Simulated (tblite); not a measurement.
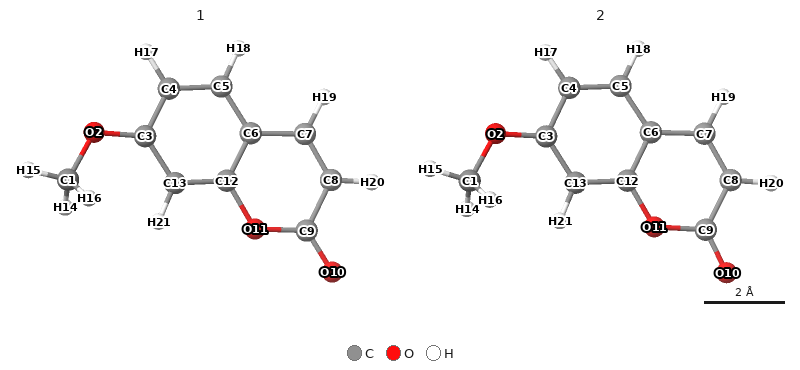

Two geometries of C10H8O3, drawn at one scale. One is the start of a relaxation, the other its converged end. A ball-and-stick model, seen at a tilt.

These are results of GFN2-xTB geometry optimisation, gas phase in tblite 0.8.0, not measurements. 

Q: Which of the two is the end point?

A: Structure 2 is the relaxed one. The largest move after the best rigid fit is that of O10, 0.15 Å. Largest moves by element: O 0.15 Å, H 0.06 Å, C 0.05 Å. Among the contacts that change: O11–C12 1.411 → 1.350 Å, C4–C5 1.403 → 1.369 Å, C9–O10 1.232 → 1.205 Å, C3–C13 1.406 → 1.387 Å. Bond angles that change, for instance: C8–C9–O10 120.2° → 125.5°, O10–C9–O11 122.6° → 117.8°, O2–C1–H15 108.8° → 105.6°. The energy falls by 21.0 kJ/mol in 33 geometry steps. The run took 0.3 s on 1 thread of Intel(R) Xeon(R) Platinum 8488C (shared host).
